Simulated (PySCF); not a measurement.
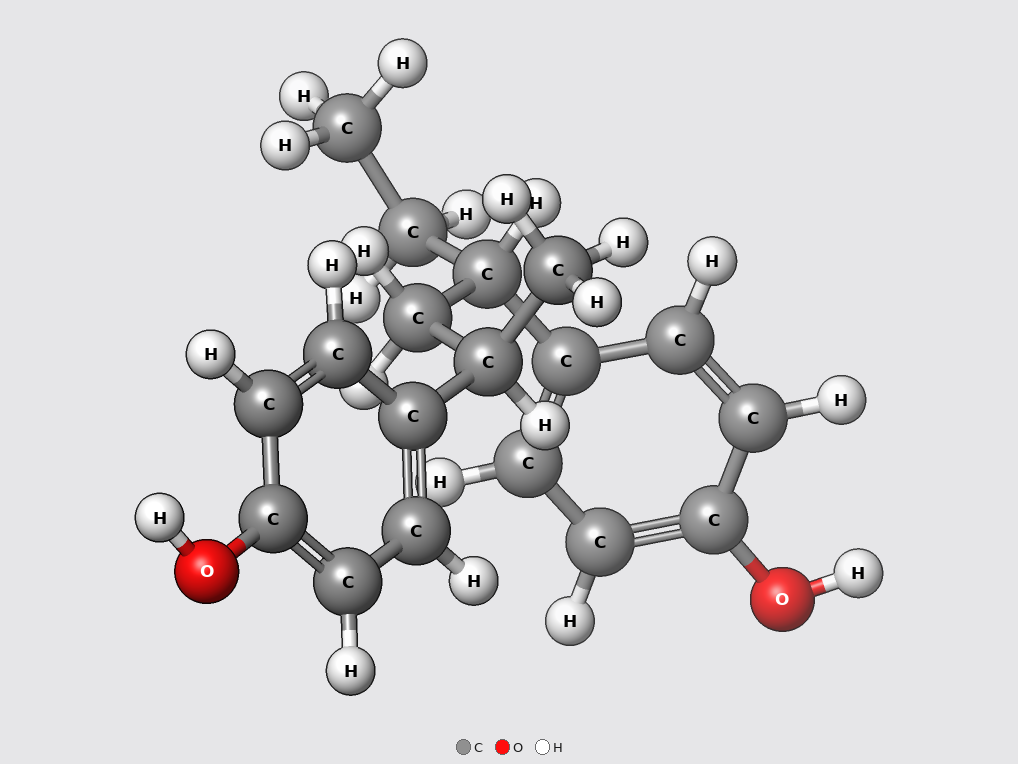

Computed geometry: GFN2-xTB optimisation. No frequency run is at hand to confirm it as a minimum. Method: PBE0/6-31G*, gas phase (PySCF 2.14.0). Excitations: vertical, linear response.

Q: Estimate the HOMO energy (Kohn–Sham orbital).

A: −5.91 eV.

Q: What is the mean static polarisability?

A: 184.6 bohr³.

Q: Give the LUMO energy (Kohn–Sham orbital) at this level.

A: 0.18 eV.

Q: Give the lowest vertical singlet excitation at this level.

A: 5.21 eV.

Run time: the TDDFT PBE0/6-31G* run behind this (42 atoms in its input) took 4.7 min of wall time on one thread of Arm Neoverse N1, with a peak memory of 0.65 GiB. The host was shared, so the time is rough.
